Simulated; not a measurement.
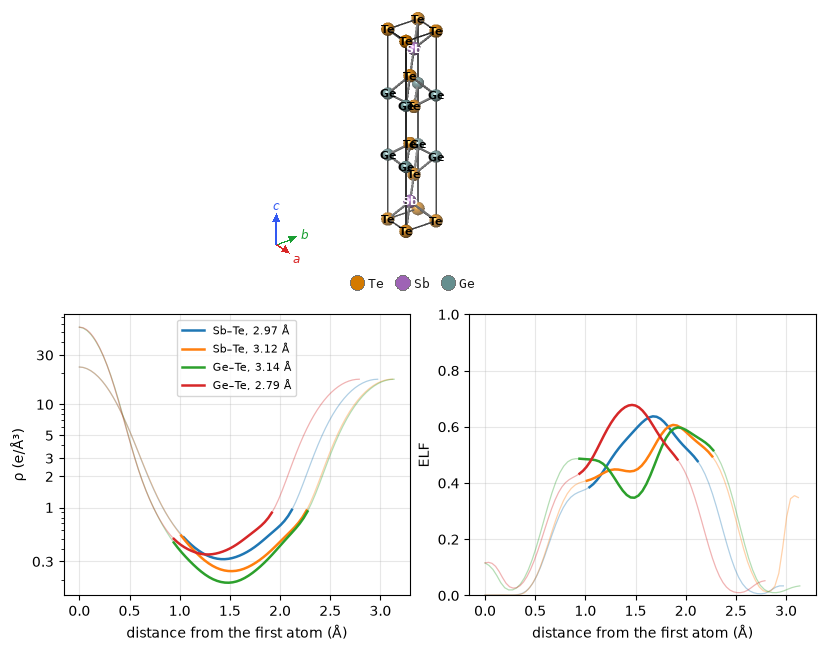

Figure 1: Ge2Sb2Te5. Valence charge density (pseudo) and electron localisation function along straight lines between neighbouring atoms. Thin, pale parts lie inside the atomic spheres. The structure is drawn too.

Space group P-3m1; a generated structure, not necessarily the stable one.

Computed with DFT LDA, scalar-relativistic, plane waves, PAW.

In a PAW calculation such maps are meaningful between the atoms, not at the nuclei.

```xyz
9
Lattice="4.1758 0.0000 0.0000 -2.0879 3.6164 0.0000 0.0000 0.0000 16.9080" Properties=species:S:1:pos:R:3 pbc="T T T"
Te    0.0000    0.0000    0.0000
Sb    2.0879    1.2054    1.9845
Sb    0.0000    2.4109   14.9235
Te    0.0000    2.4109    3.7240
Te    2.0879    1.2054   13.1840
Ge    0.0000    0.0000    5.7306
Ge    0.0000    0.0000   11.1774
Te    2.0879    1.2054    7.1340
Te    0.0000    2.4109    9.7740
```

What can be read from the curves?

Sb–Te (2.97 Å): ρ is about 0.32 e/Å³ halfway; the ELF peaks at about 0.65 in the valence shell of Te, 1.3 Å from its nucleus, and is about 0.60 at the midpoint.
Sb–Te (3.12 Å): the density is about 0.24 e/Å³ at the midpoint; the ELF peaks at about 0.60 in the valence shell of Te, 1.2 Å from its nucleus, and is about 0.45 at the midpoint.
Ge–Te (3.14 Å): the density is about 0.19 e/Å³ at the midpoint; the ELF is about 0.35 at the midpoint.
Ge–Te (2.79 Å): ρ is about 0.36 e/Å³ halfway; the ELF peaks at about 0.70 in the valence shell of Te, 1.3 Å from its nucleus, and is about 0.65 at the midpoint.

Cost: the LDA cell relaxation behind this (9 atoms in its input) took 49 s of wall time on 8 threads of Intel Xeon Platinum 8259CL (Skylake/Cascade Lake), with a peak memory of 1.5 GiB. The command was `dft run input.yaml --threads 8 --pin off --max-ram 24576MiB --backend cpu --events-out ev --progress --plain --runs-dir out`. The host was shared with other jobs. The program was a development build.
